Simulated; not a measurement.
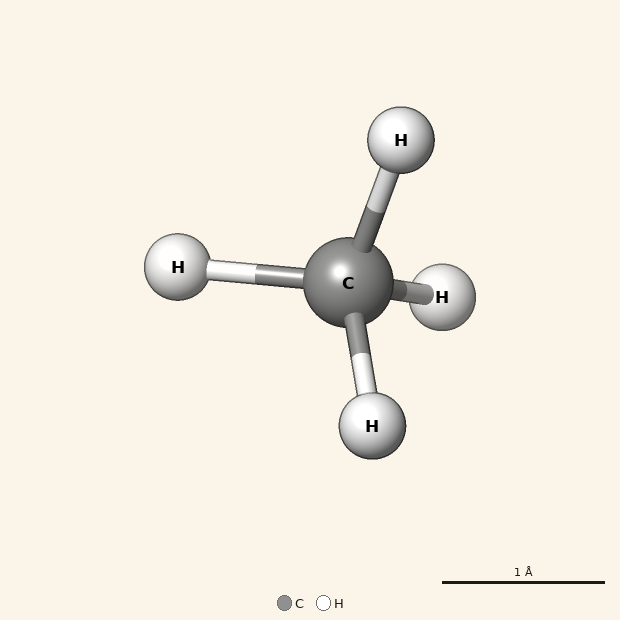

A ball-and-stick model of a molecule. Every bond is drawn as one stick, whatever its order.

Computed geometry: PBE0-D4/def2-TZVP optimisation.

Which formula does it have?

CH4, 5 atoms: 1 carbon and 4 hydrogen.

How many bonds of each kind are drawn?

4 C–H. Sticks follow a distance rule.

More results for the same structure follow; atom numbers are the same in all pictures, views and colours differ.

### Symmetry

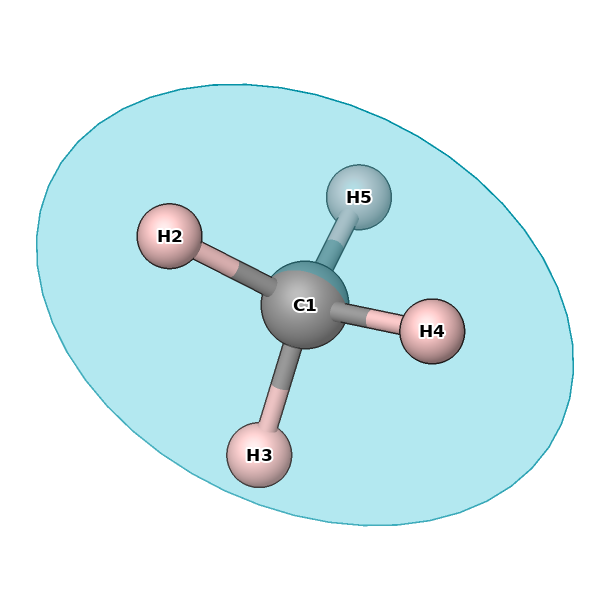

A disc through the centre of mass is drawn in. Atoms fade into the background with distance from the viewer.

Is the plane of the disc a mirror plane of the structure?

No. The point group is Td, with 4 C3 axes, 3 C2 axes, 3 S4 axes and 6 mirror planes, and this plane isn't one of its mirror planes.

### Charges

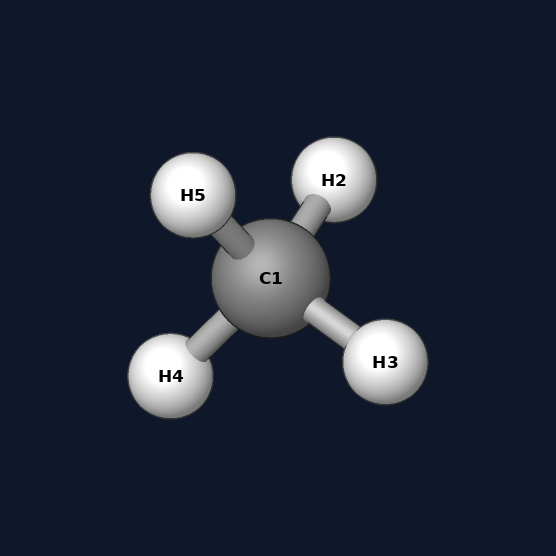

The questions are on Mulliken charges. Level of theory: RKS PBE0-D4/def2-TZVP.

Give the Mulliken charges atom by atom.

```csv
atom,value (e)
C1,−0.53
H2,0.13
H3,0.13
H4,0.13
H5,0.13
```

### Vibrations

Harmonic vibrations computed with RKS PBE0-D4/def2-TZVP at a stationary point of the same level.

How many vibrational modes are there, and where do they lie?

9 modes: 1326, 1326, 1326, 1551, 1551, 3047, 3168, 3168, 3168 cm⁻¹.

### Thermal motion

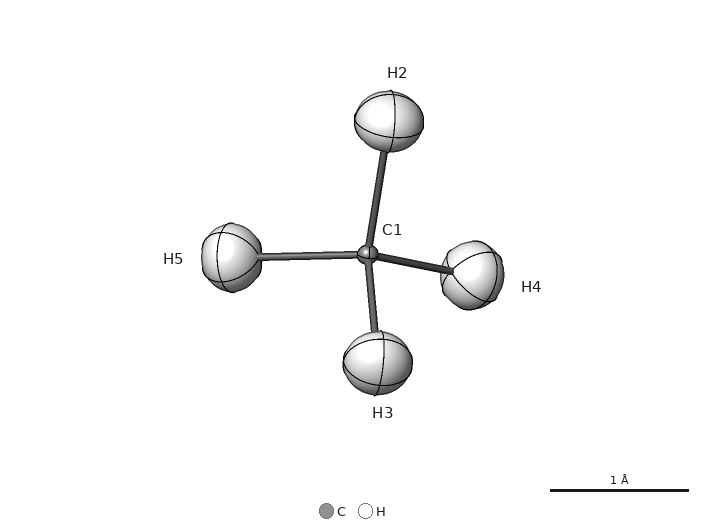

Displacement ellipsoids at the 50 % level, enlarged 2 times, from the internal vibrations of the free molecule (harmonic, no overall translation or rotation; no half-axis is drawn under 0.075 Å). Vibrations computed with RKS PBE0-D4/def2-TZVP. Temperature: 200 K.

Give the displacement parameters, one line for each set of equivalent atoms.

| atom | U_eq (Å²) | rms amplitudes (Å) |
| --- | --- | --- |
| C1 | 0.00021 | 0.014, 0.014, 0.014 |
| H2, H3, H4, H5 | 0.0061 | 0.071, 0.081, 0.081 |

Mulliken values depend strongly on the basis set and can even reverse the polarity of a bond.

Wall times with 5 atoms in the input: PBE0-D4/def2-TZVP relaxation, 0.75 s; PBE0-D4/def2-TZVP vibrational analysis, 2.3 s. They ran on 4 threads (processor not recorded). This isn't a like-for-like benchmark. The program was a development build.
